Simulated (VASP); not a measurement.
# InSe monolayer and its bilayer, part 3 of 5

Aim: relax InSe monolayer, place its levels against the vacuum, then find how two sheets stack and bind.

VASP 6.6.1, plane waves and PAW; the level of theory is named at each step.

So far. Step 6 (The slab in a field, field 0.1): Energy at zero smearing: -15.08403 eV.

## (7) With spin-orbit coupling

This step: PBE with D3(BJ), spin-orbit coupling; plane waves and PAW (In, Se) (VASP 6.6.1).

For heavy elements spin-orbit coupling shifts the highest filled levels.

INCAR reads:

```
SYSTEM = InSe
PREC = Normal
ENCUT = 350
EDIFF = 1E-06
NELM = 120
ISMEAR = 0
SIGMA = 0.03
LREAL = .FALSE.
ALGO = Fast
GGA = PE
IVDW = 12
LNONCOLLINEAR = .TRUE.
MAGMOM = 0 0 0 0 0 0 0 0 0 0 0 0
NBANDS = 30
GGA_COMPAT = .FALSE.
LASPH = .TRUE.
LSORBIT = .TRUE.
LWAVE = .FALSE.
LCHARG = .FALSE.
KPAR = 4
IDIPOL = 3
LDIPOL = .TRUE.
DIPOL = 0.5 0.5 0.5
```

POSCAR reads:

```
InSe
1.0
    4.0377204480      0.0000000000      0.0000000000
   -2.0188602240      3.4967684814      0.0000000000
    0.0000000000      0.0000000000     22.0000000000
In Se
2 2
Direct
    0.3333333333      0.6666666667      0.4366860628
    0.3333333333      0.6666666667      0.5633139372
    0.6666666667      0.3333333333      0.3773759262
    0.6666666667      0.3333333333      0.6226240738
```

KPOINTS reads:

```
Automatic mesh
0
Gamma
9 9 1
0 0 0
```

KPOINTS_OPT reads:

```
Line mode
14
Line-mode
Reciprocal
  0.00000000   0.00000000   0.00000000 GAMMA
  0.50000000   0.00000000   0.00000000 M

  0.50000000   0.00000000   0.00000000 M
  0.33333333   0.33333333   0.00000000 K

  0.33333333   0.33333333   0.00000000 K
  0.00000000   0.00000000   0.00000000 GAMMA
```

The projector-augmented-wave data sets are In and Se (PBE family, release 64).

Command:

```console
mpirun -np 4 vasp_ncl
```

What it wrote:

```text
[... set-up lines as in an earlier step ...]
 entering main loop
       N       E                     dE             d eps       ncg     rms          rms(c)
DAV:   1     0.104796342343E+03    0.10480E+03   -0.43222E+03  1140   0.612E+02
DAV:   2     0.194480192562E+01   -0.10285E+03   -0.98229E+02  1630   0.134E+02
DAV:   3    -0.142052850803E+02   -0.16150E+02   -0.15963E+02  1448   0.572E+01
DAV:   4    -0.147704577423E+02   -0.56517E+00   -0.56355E+00  1418   0.131E+01
DAV:   5    -0.147828031086E+02   -0.12345E-01   -0.12342E-01  1500   0.184E+00    0.658E+00
RMM:   6    -0.143351786912E+02    0.44762E+00   -0.53706E-01  1213   0.291E+00    0.387E+00
RMM:   7    -0.142866125072E+02    0.48566E-01   -0.32584E-01  1257   0.237E+00    0.122E+00
RMM:   8    -0.142750225929E+02    0.11590E-01   -0.20496E-02  1302   0.830E-01    0.579E-01
RMM:   9    -0.142744604686E+02    0.56212E-03   -0.11682E-02  1344   0.529E-01    0.181E-01
RMM:  10    -0.142741834471E+02    0.27702E-03   -0.13437E-03  1397   0.213E-01    0.940E-02
RMM:  11    -0.142742500873E+02   -0.66640E-04   -0.41168E-04  1379   0.134E-01    0.252E-02
RMM:  12    -0.142742667801E+02   -0.16693E-04   -0.99693E-05  1517   0.564E-02    0.246E-02
RMM:  13    -0.142743108689E+02   -0.44089E-04   -0.74315E-05  1373   0.403E-02    0.911E-03
RMM:  14    -0.142743282859E+02   -0.17417E-04   -0.13520E-05  1494   0.177E-02    0.737E-03
RMM:  15    -0.142743920922E+02   -0.63806E-04   -0.63973E-06  1412   0.121E-02    0.449E-03
RMM:  16    -0.142744158572E+02   -0.23765E-04   -0.56832E-06  1332   0.790E-03    0.297E-03
RMM:  17    -0.142744352052E+02   -0.19348E-04   -0.22933E-06  1284   0.526E-03    0.228E-03
RMM:  18    -0.142744368819E+02   -0.16767E-05   -0.75210E-07  1194   0.287E-03    0.165E-03
RMM:  19    -0.142744412454E+02   -0.43635E-05   -0.10488E-07   847   0.151E-03    0.703E-04
RMM:  20    -0.142744525492E+02   -0.11304E-04   -0.48857E-07  1087   0.211E-03    0.460E-04
RMM:  21    -0.142744562646E+02   -0.37155E-05   -0.16925E-07   877   0.139E-03    0.746E-04
RMM:  22    -0.142744580786E+02   -0.18139E-05   -0.76587E-08   772   0.103E-03    0.290E-04
RMM:  23    -0.142744584255E+02   -0.34696E-06   -0.20532E-08   542   0.873E-04
   1 F= -.15156239E+02 E0= -.15156239E+02  d E =-.476197E-13  mag=    -0.0000     0.0000     0.0000
 Start KPOINTS_OPT (optional k-point list driver)
k-point batch [1-19\42]
       N       E                     dE             ncg
DAV:   1    -0.336299354056E+03   -0.52102E+04     1156
DAV:   2    -0.218937514675E+04   -0.18531E+04     1720
DAV:   3    -0.247844971413E+04   -0.28907E+03     1382
DAV:   4    -0.248855707994E+04   -0.10107E+02     1472
DAV:   5    -0.248881796616E+04   -0.26089E+00     1482
DAV:   6    -0.248882683631E+04   -0.88702E-02     1486
DAV:   7    -0.248882723259E+04   -0.39628E-03     1498
DAV:   8    -0.248882725252E+04   -0.19930E-04     1460
DAV:   9    -0.248882725368E+04   -0.11596E-05     1162
DAV:  10    -0.248882725376E+04   -0.81774E-07      922
[...]
k-point batch [39-42\42]
       N       E                     dE             ncg
DAV:   1     0.553493357988E+04   -0.12179E+03      248
DAV:   2     0.517477119078E+04   -0.36016E+03      366
DAV:   3     0.511143394186E+04   -0.63337E+02      304
DAV:   4     0.510954895250E+04   -0.18850E+01      320
DAV:   5     0.510948886535E+04   -0.60087E-01      292
DAV:   6     0.510948592018E+04   -0.29452E-02      376
DAV:   7     0.510948585633E+04   -0.63848E-04      306
DAV:   8     0.510948585416E+04   -0.21738E-05      312
DAV:   9     0.510948585400E+04   -0.15943E-06      234
```

Wall time 3.1 min (4 MPI ranks of AMD EPYC 7R43, shared host); peak memory 2 GiB; 12 min of CPU time.

Parts of OUTCAR (step 7):

```text
   k-points           NKPTS =     19   k-points in BZ     NKDIM =     19   number of bands    NBANDS=     30

   NELECT =      18.0000    total number of electrons

 E-fermi :  -2.7562

 k-point     1 :       0.0000    0.0000    0.0000
  band No.  band energies     occupation
    ...
     14      -3.2258      1.00000
     15      -3.1542      1.00000
     16      -3.1542      1.00000
     17      -2.9340      1.00000
     18      -2.9340      1.00000
     19      -1.2937      0.00000
     20      -1.2937      0.00000
     21      -0.0862      0.00000
     22      -0.0862      0.00000
     23       1.9445      0.00000
    ...

 Edisp (eV)   -0.88178

  Total      -0.02738    -0.02738    -0.02312     0.00000     0.00000     0.00000
  in kB      -0.14120    -0.14120    -0.11924     0.00000     0.00000     0.00000
  external pressure =       -0.13 kB  Pullay stress =        0.00 kB

 POSITION                                       TOTAL-FORCE (eV/Angst)
 -----------------------------------------------------------------------------------
     -0.00000      2.33118      9.60709        -0.000000      0.000000      0.002414
     -0.00000      2.33118     12.39291        -0.000000     -0.000000     -0.002414
      2.01886      1.16559      8.30227        -0.000000     -0.000000      0.000045
      2.01886      1.16559     13.69773         0.000000     -0.000000     -0.000045
 -----------------------------------------------------------------------------------
    total drift:                                0.000002     -0.000001      0.000000

  FREE ENERGIE OF THE ION-ELECTRON SYSTEM (eV)
  ---------------------------------------------------
  free  energy   TOTEN  =       -15.1562394896 eV

  energy  without entropy=      -15.1562394896  energy(sigma->0) =      -15.15623949

 vacuum level on the upper side and lower side of the slab         2.998         2.998

 Spin-Orbit-Coupling matrix elements
 Ion:    1  E_soc:     -0.0324171
 Ion:    2  E_soc:     -0.0324171
 Ion:    3  E_soc:     -0.0416530
 Ion:    4  E_soc:     -0.0416530

[... 7 parts as in an earlier step ...]

[... 9 further parts left out ...]
```

LASPH is switched on together with spin-orbit coupling, so the change from the scalar run holds both.

This step gave:

| Quantity | Value |
| --- | --- |
| electronic cycles | 23 |
| free energy (TOTEN) | -15.16 eV |
| Fermi energy | -2.756 eV |
| least gap on mesh and path | 1.603 eV |
| least direct gap on mesh and path | 1.640 eV |
| dipole moment | 0, 0, 0 e·Å |

On-site spin-orbit energy by atom:

```
atom  on-site spin-orbit energy (eV)
 In1                         -0.0324
 In2                         -0.0324
 Se3                         -0.0417
 Se4                         -0.0417
```

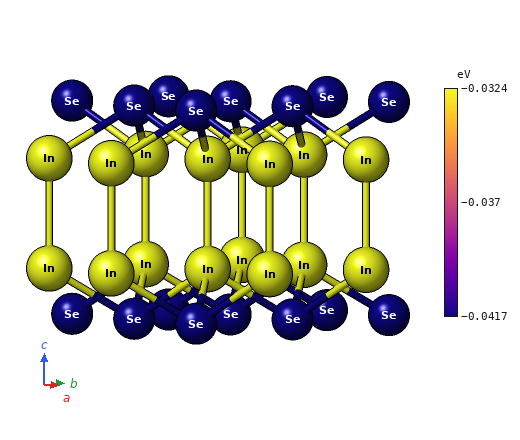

Atoms coloured by on-site spin-orbit energy. 2×2×1 cells are drawn. Some periodic images of atoms are drawn too.

Electronic bands along the path, in eV, zero at the valence-band top; v1 is the highest filled band, c1 the lowest empty one:

```
point     v4     v3     v2     v1    c1    c2    c3    c4
    Γ  -0.26  -0.26  -0.04  -0.04  1.60  1.60  2.81  2.81
    M  -1.35  -1.35  -0.92  -0.92  2.26  2.26  2.34  2.34
    K  -1.30  -1.24  -1.14  -1.05  2.52  2.54  3.02  3.15
    Γ  -0.26  -0.26  -0.04  -0.04  1.60  1.60  2.81  2.81
```

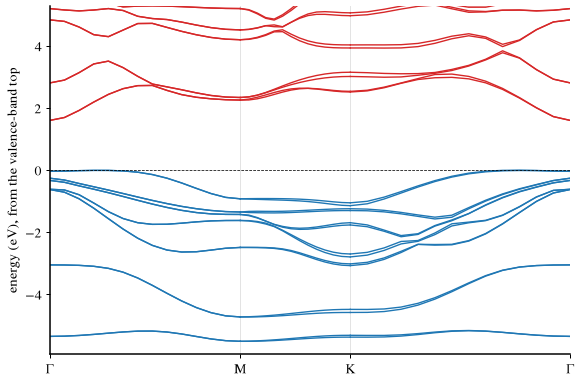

Electronic bands along the path; lines of filled and empty bands in two colours.

## (8) A rigid stacking

This step: PBE with D3(BJ); plane waves and PAW (In, Se) (VASP 6.6.1).

System of this step: bilayer of InSe monolayer. The cell holds 8 atoms: 4 In and 4 Se. Its edges and angles: a = 4.038 Å, b = 4.038 Å, c = 30.891 Å, α = 90.0°, β = 90.0°, γ = 120.0°. upper sheet same orientation, shifted by (0.00, 0.00). Vacuum lies along c.

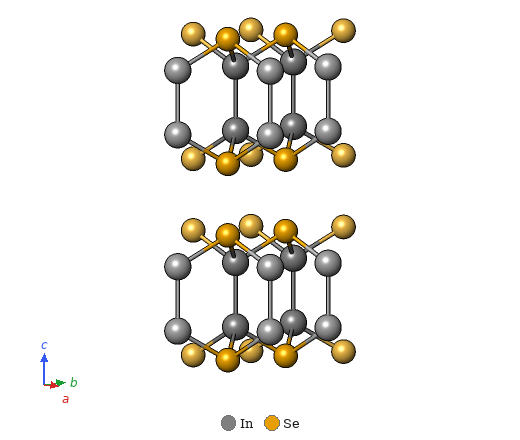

The cell of this step (indium grey, selenium orange). 1×2×1 cells are drawn. Some periodic images of atoms are drawn too.

Two rigid sheets are set at a typed distance in several high-symmetry stackings, to find where to start. The upper sheet is shifted or turned in the plane and never flipped over.

INCAR reads:

```
SYSTEM = InSe
PREC = Normal
ENCUT = 350
EDIFF = 1E-05
NELM = 120
ISMEAR = 0
SIGMA = 0.03
LREAL = .FALSE.
ALGO = Fast
GGA = PE
IVDW = 12
NBANDS = 26
LORBIT = 11
LWAVE = .FALSE.
LCHARG = .FALSE.
KPAR = 4
IDIPOL = 3
LDIPOL = .TRUE.
DIPOL = 0.5 0.5 0.5
```

POSCAR reads:

```
InSe
1.0
    4.0377204480      0.0000000000      0.0000000000
   -2.0188602240      3.4967684814      0.0000000000
    0.0000000000      0.0000000000     30.8909184944
In Se
4 4
Direct
    0.3333333300      0.6666666700      0.3174014700
    0.3333333300      0.6666666700      0.4075837400
    0.3333333300      0.6666666700      0.5924162600
    0.3333333300      0.6666666700      0.6825985300
    0.6666666700      0.3333333300      0.2751617800
    0.6666666700      0.3333333300      0.4498234400
    0.6666666700      0.3333333300      0.5501765600
    0.6666666700      0.3333333300      0.7248382200
```

KPOINTS is that of step 7.

Command:

```console
mpirun -np 4 vasp_std
```

What it wrote:

```text
[banner, memory and clock lines left out]
running    4 mpi-ranks, on    1 nodes
 distrk:  each k-point on    1 cores,    4 groups
 distr:  one band on    1 cores,    1 groups

 POSCAR found type information on POSCAR InSe
 POSCAR found :  2 types and       8 ions
 LDA part: xc-table for (Slater+PW92), standard interpolation
 POSCAR, INCAR and KPOINTS ok, starting setup
 FFT: planning ... GRIDC
 FFT: planning ... GRID_SOFT
 FFT: planning ... GRID
 WAVECAR not read
 entering main loop
       N       E                     dE             d eps       ncg     rms          rms(c)
DAV:   1     0.197361665792E+03    0.19736E+03   -0.94381E+03   624   0.743E+02
DAV:   2    -0.160271011286E+01   -0.19896E+03   -0.19329E+03   886   0.152E+02
DAV:   3    -0.282874440304E+02   -0.26685E+02   -0.26473E+02   768   0.616E+01
DAV:   4    -0.291277831622E+02   -0.84034E+00   -0.83791E+00   812   0.128E+01
DAV:   5    -0.291500663875E+02   -0.22283E-01   -0.22257E-01   832   0.194E+00    0.943E+00
RMM:   6    -0.282695338990E+02    0.88053E+00   -0.12658E+00   643   0.348E+00    0.558E+00
RMM:   7    -0.281983573591E+02    0.71177E-01   -0.11094E+00   682   0.321E+00    0.130E+00
RMM:   8    -0.281563143122E+02    0.42043E-01   -0.15967E-01   668   0.154E+00    0.288E-01
RMM:   9    -0.281565413051E+02   -0.22699E-03   -0.15024E-02   768   0.586E-01    0.237E-01
RMM:  10    -0.281568714657E+02   -0.33016E-03   -0.33878E-03   838   0.221E-01    0.123E-01
RMM:  11    -0.281570853634E+02   -0.21390E-03   -0.76114E-04   765   0.126E-01    0.382E-02
RMM:  12    -0.281570650955E+02    0.20268E-04   -0.18698E-04   817   0.581E-02    0.240E-02
RMM:  13    -0.281571457127E+02   -0.80617E-04   -0.15146E-04   760   0.477E-02    0.232E-02
RMM:  14    -0.281571446724E+02    0.10402E-05   -0.20840E-05   583   0.196E-02
   1 F= -.30192518E+02 E0= -.30192518E+02  d E =-.643638E-15
```

Elapsed: 28 s, on 4 MPI ranks; peak memory 0.9 GiB; 1.7 min of CPU time.

From OUTCAR (step 8):

```text
   k-points           NKPTS =     12   k-points in BZ     NKDIM =     12   number of bands    NBANDS=     26

   ENCUT  =  350.0 eV  25.72 Ry    5.07 a.u.   6.16  6.16 47.12*2*pi/ulx,y,z

   NELECT =      36.0000    total number of electrons

 E-fermi :  -0.8925

 k-point     1 :       0.0000    0.0000    0.0000
  band No.  band energies     occupation
    ...
     14      -1.9923      2.00000
     15      -1.9923      2.00000
     16      -1.9591      2.00000
     17      -1.9591      2.00000
     18      -1.1451      2.00000
     19      -0.2109      0.00000
     20       0.5283      0.00000
     21       1.0788      0.00000
     22       1.2971      0.00000
     23       3.3735      0.00000
    ...

 Edisp (eV)   -2.03537

  Total      -0.03214    -0.03214     2.32905     0.00000    -0.00000     0.00000
  in kB      -0.11808    -0.11808     8.55570     0.00000    -0.00000     0.00000
  external pressure =        2.77 kB  Pullay stress =        0.00 kB

 POSITION                                       TOTAL-FORCE (eV/Angst)
 -----------------------------------------------------------------------------------
     -0.00000      2.33118      9.80482        -0.000000      0.000000     -0.024429
     -0.00000      2.33118     12.59064         0.000000      0.000000     -0.140210
     -0.00000      2.33118     18.30028        -0.000000      0.000000      0.140210
     -0.00000      2.33118     21.08610        -0.000000      0.000000      0.024429
      2.01886      1.16559      8.50000         0.000000     -0.000000      0.008523
      2.01886      1.16559     13.89546        -0.000000      0.000000     -0.452780
      2.01886      1.16559     16.99546        -0.000000      0.000000      0.452780
      2.01886      1.16559     22.39092         0.000000     -0.000000     -0.008523
 -----------------------------------------------------------------------------------
    total drift:                               -0.000026      0.000015     -0.000000

  FREE ENERGIE OF THE ION-ELECTRON SYSTEM (eV)
  ---------------------------------------------------
  free  energy   TOTEN  =       -30.1925182054 eV

  energy  without entropy=      -30.1925182054  energy(sigma->0) =      -30.19251821

 vacuum level on the upper side and lower side of the slab         4.202         4.202

[... 2 parts as in an earlier step ...]

[... 14 further parts left out ...]
```

Numbers from this step:

| Property | Result |
| --- | --- |
| electronic cycles | 14 |
| electrons | 36 |
| free energy (TOTEN) | -30.19 eV |
| Fermi energy | -0.8925 eV |
| gap on the k-mesh | 0.8412 eV |
| least direct gap on the k-mesh | 0.9342 eV |

Force by atom:

```
atom  x (eV/Å)  y (eV/Å)  z (eV/Å)   size
 In1     0.000     0.000    -0.024  0.024
 In2     0.000     0.000    -0.140  0.140
 In3     0.000     0.000     0.140  0.140
 In4     0.000     0.000     0.024  0.024
 Se5     0.000     0.000     0.009  0.009
 Se6     0.000     0.000    -0.453  0.453
 Se7     0.000     0.000     0.453  0.453
 Se8     0.000     0.000    -0.009  0.009
```

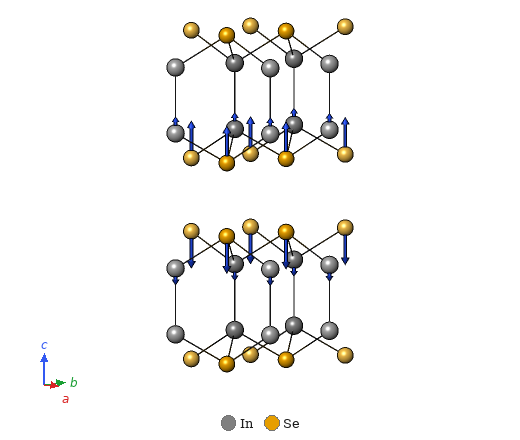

Force as arrows, the longest 0.453 eV/Å. 1×2×1 cells are drawn. Some periodic images of atoms are drawn too.

Energy at zero smearing: -30.19252 eV.

## (9) A rigid stacking

INCAR is that of step 8.

POSCAR reads:

```
InSe
1.0
    4.0377204480      0.0000000000      0.0000000000
   -2.0188602240      3.4967684814      0.0000000000
    0.0000000000      0.0000000000     30.8909184944
In Se
4 4
Direct
    0.3333333300      0.6666666700      0.3174014700
    0.3333333300      0.6666666700      0.4075837400
    0.6666666700      0.3333333300      0.5924162600
    0.6666666700      0.3333333300      0.6825985300
    0.6666666700      0.3333333300      0.2751617800
    0.6666666700      0.3333333300      0.4498234400
    0.0000000000      1.0000000000      0.5501765600
    0.0000000000      1.0000000000      0.7248382200
```

KPOINTS is that of step 8.

Command:

```console
mpirun -np 4 vasp_std
```

What it wrote:

```text
[... set-up lines as in an earlier step ...]
 entering main loop
       N       E                     dE             d eps       ncg     rms          rms(c)
DAV:   1     0.196115240462E+03    0.19612E+03   -0.94478E+03   624   0.743E+02
DAV:   2    -0.201099002254E+01   -0.19813E+03   -0.19183E+03   864   0.152E+02
DAV:   3    -0.285382546517E+02   -0.26527E+02   -0.26301E+02   800   0.613E+01
DAV:   4    -0.293598485508E+02   -0.82159E+00   -0.81931E+00   754   0.129E+01
[...]
RMM:  12    -0.283769136657E+02    0.56836E-04   -0.25600E-04   790   0.659E-02    0.218E-02
RMM:  13    -0.283769944848E+02   -0.80819E-04   -0.19760E-04   767   0.492E-02    0.205E-02
RMM:  14    -0.283769851458E+02    0.93390E-05   -0.24502E-05   590   0.214E-02
   1 F= -.30419828E+02 E0= -.30419828E+02  d E =-.332362E-12
```

Run time: 27 s. Hardware: 4 MPI ranks; peak memory 0.89 GiB.

From OUTCAR (step 9):

```text
 Edisp (eV)   -2.04284

  Total      -0.10042    -0.10042    -0.33669     0.00000     0.00000    -0.00000
  in kB      -0.36887    -0.36887    -1.23681     0.00000     0.00000    -0.00000
  external pressure =       -0.66 kB  Pullay stress =        0.00 kB

 POSITION                                       TOTAL-FORCE (eV/Angst)
 -----------------------------------------------------------------------------------
     -0.00000      2.33118      9.80482         0.000000     -0.000000     -0.004650
     -0.00000      2.33118     12.59064         0.000000     -0.000000      0.044331
      2.01886      1.16559     18.30028         0.000000      0.000000     -0.037259
      2.01886      1.16559     21.08610        -0.000000      0.000000      0.004915
      2.01886      1.16559      8.50000        -0.000000     -0.000000      0.006029
      2.01886      1.16559     13.89546        -0.000000      0.000000      0.007518
      0.00000      0.00000     16.99546        -0.000000      0.000000     -0.014290
      0.00000      0.00000     22.39092         0.000000     -0.000000     -0.006593
 -----------------------------------------------------------------------------------
    total drift:                               -0.000011      0.000006     -0.000207

  FREE ENERGIE OF THE ION-ELECTRON SYSTEM (eV)
  ---------------------------------------------------
  free  energy   TOTEN  =       -30.4198279137 eV

  energy  without entropy=      -30.4198279137  energy(sigma->0) =      -30.41982791

[... 2 parts as in an earlier step ...]

[... 1 further part left out ...]
[key lines of the parts left out:]
E-fermi :  -1.1658
```

Energy at zero smearing: -30.41983 eV.

## (10) A rigid stacking

INCAR is that of step 9.

Changes to POSCAR since step 9:

```diff
@@ -14,3 +14,3 @@
     0.6666666700      0.3333333300      0.4498234400
-    0.0000000000      1.0000000000      0.5501765600
-    0.0000000000      1.0000000000      0.7248382200
+    0.3333333300      0.6666666700      0.5501765600
+    0.3333333300      0.6666666700      0.7248382200
```

KPOINTS is that of step 9.

Command:

```console
mpirun -np 4 vasp_std
```

What it wrote:

```text
[... set-up lines as in an earlier step ...]
 entering main loop
       N       E                     dE             d eps       ncg     rms          rms(c)
DAV:   1     0.195793193497E+03    0.19579E+03   -0.94477E+03   624   0.743E+02
DAV:   2    -0.208674835818E+01   -0.19788E+03   -0.19213E+03   862   0.153E+02
DAV:   3    -0.284983686032E+02   -0.26412E+02   -0.26174E+02   788   0.613E+01
DAV:   4    -0.293590853763E+02   -0.86072E+00   -0.85815E+00   794   0.130E+01
[...]
RMM:  12    -0.283748149554E+02    0.51304E-04   -0.27615E-04   794   0.672E-02    0.208E-02
RMM:  13    -0.283748903272E+02   -0.75372E-04   -0.16682E-04   772   0.468E-02    0.187E-02
RMM:  14    -0.283748837813E+02    0.65459E-05   -0.22913E-05   580   0.209E-02
   1 F= -.30416672E+02 E0= -.30416672E+02  d E =-.182769E-13
```

Elapsed: 28 s, on 4 MPI ranks; peak memory 0.87 GiB; 1.7 min of CPU time.

From OUTCAR (step 10):

```text
 Edisp (eV)   -2.04179

  Total      -0.10332    -0.10332    -0.24982     0.00000     0.00000     0.00000
  in kB      -0.37953    -0.37953    -0.91771     0.00000     0.00000     0.00000
  external pressure =       -0.56 kB  Pullay stress =        0.00 kB

 POSITION                                       TOTAL-FORCE (eV/Angst)
 -----------------------------------------------------------------------------------
     -0.00000      2.33118      9.80482        -0.000000      0.000000     -0.005822
     -0.00000      2.33118     12.59064        -0.000000      0.000000      0.037288
      2.01886      1.16559     18.30028        -0.000000      0.000000     -0.037288
      2.01886      1.16559     21.08610        -0.000000     -0.000000      0.005822
      2.01886      1.16559      8.50000         0.000000      0.000000      0.005876
      2.01886      1.16559     13.89546        -0.000000      0.000000     -0.001834
     -0.00000      2.33118     16.99546         0.000000     -0.000000      0.001834
     -0.00000      2.33118     22.39092         0.000000     -0.000000     -0.005876
 -----------------------------------------------------------------------------------
    total drift:                                0.000000     -0.000000     -0.000000

  FREE ENERGIE OF THE ION-ELECTRON SYSTEM (eV)
  ---------------------------------------------------
  free  energy   TOTEN  =       -30.4166721909 eV

  energy  without entropy=      -30.4166721909  energy(sigma->0) =      -30.41667219

[... 2 parts as in an earlier step ...]

[... 1 further part left out ...]
[key lines of the parts left out:]
E-fermi :  -1.1637
```

Energy at zero smearing: -30.41667 eV.

(Continued in part 4 of 5.)

[Lines on the potential files, build, host, timing and source positions are cut from VASP's logs without a mark.]

[Logs are printed without paths, hosts, clocks, repeated set-up lines and the standing remarks that a program may print on its own settings, such as how far it seeks lower states.]

[Hosts, paths, dates, database ids (printed as entryN), source tags and the programs' standing remarks are cut or masked in the printed files.]

[Runs that stopped without an error message from VASP are left out.]

[In band tables of VASP the shares of atoms and orbitals are scaled to a sum of 1 inside the atoms' spheres.]
